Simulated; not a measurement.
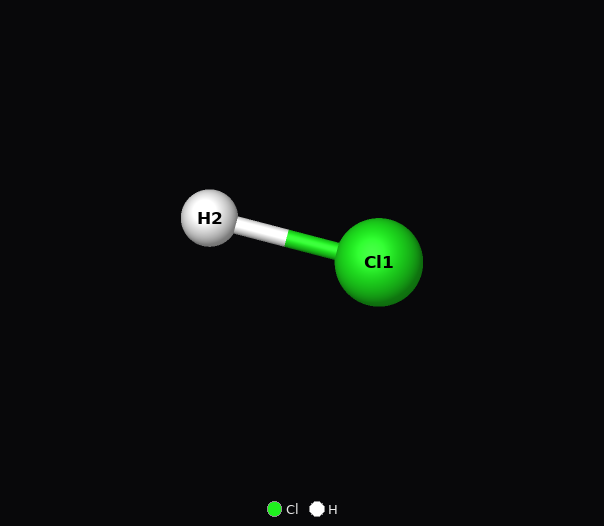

Harmonic vibrations computed with RKS PBE0-D4/def2-TZVP at a stationary point of the same level.

How many imaginary frequencies does it have?

Answer. A minimum: no imaginary frequency, and the lowest mode lies at 2999 cm⁻¹.

List the wavenumbers.

Answer. 1 modes: 2999 cm⁻¹.

Timing: the PBE0-D4/def2-TZVP vibrational analysis behind this (2 atoms in its input) needed 2.9 s of wall time on 4 threads of Intel Xeon at 2.5 GHz. The host was shared with other jobs. The program was a development build.
